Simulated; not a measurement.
# F on the Cr(100) surface

F atoms on one face of a Cr(100) slab of five planes, one for every four atoms of the outermost plane. The atoms were relaxed with PBEsol. Deeper planes are drawn paler.

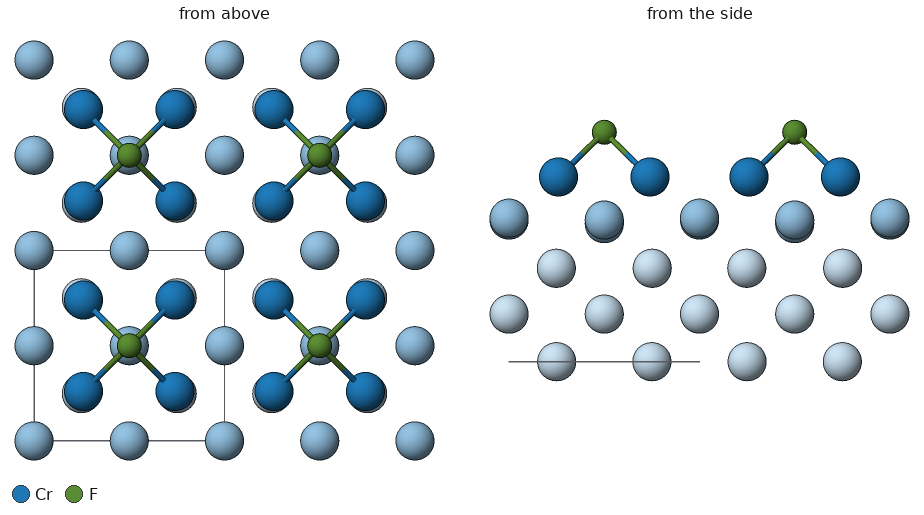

Each F sits in a hollow between four atoms, 1.35 Å above the outermost plane of Cr, with F–Cr distances of 2.38 Å. Whether another site would be lower in energy isn't told by this run.

The run (relaxation of atoms and DOS, PBEsol, spin-polarised, Cr20F, 21 atoms, k-mesh 5×5×1, cutoff 420 eV) took 14 min on 4 threads of Arm Neoverse V2, shared host.
